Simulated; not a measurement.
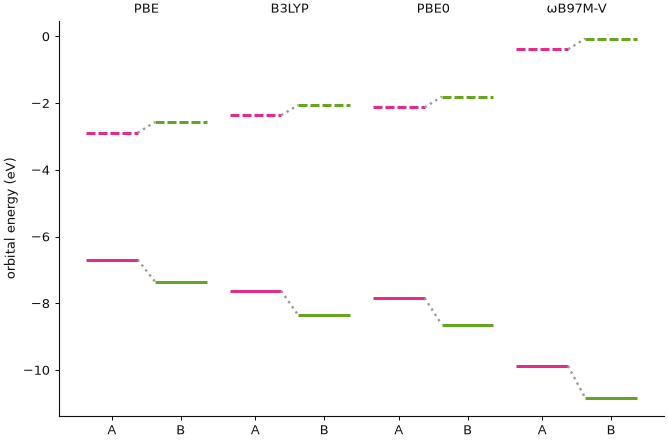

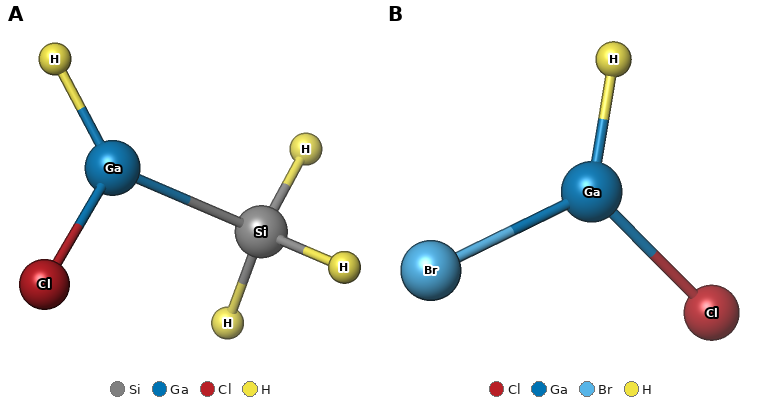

One change: A, GaSiH₄Cl (SMILES [SiH3][GaH][Cl]), becomes B, GaHBrCl (SMILES [Cl][GaH][Br]). SiH₃ on Ga is replaced by Br. HOMO (solid) and LUMO (dashed) computed in def2-TZVPP at PBE0-D4/def2-TZVP geometries, both minima by their frequencies, gas phase.

**What does the change do to HOMO and LUMO?**

PBE: the HOMO falls by 0.66 eV, the LUMO rises by 0.32 eV, and the separation goes from 3.80 to 4.78 eV. B3LYP: the HOMO falls by 0.73 eV, the LUMO rises by 0.31 eV, and the separation goes from 5.26 to 6.30 eV. PBE0: the HOMO falls by 0.80 eV, the LUMO rises by 0.33 eV, and the separation goes from 5.71 to 6.83 eV. ωB97M-V: the HOMO falls by 0.96 eV, the LUMO rises by 0.32 eV, and the separation goes from 9.49 to 10.78 eV.

**Do the functionals agree on the effect?**

They agree on the direction for both levels; the HOMO shift lies between −0.96 and −0.66 eV and the LUMO shift between 0.31 and 0.33 eV, while the separations themselves differ by up to 6.0 eV between functionals.
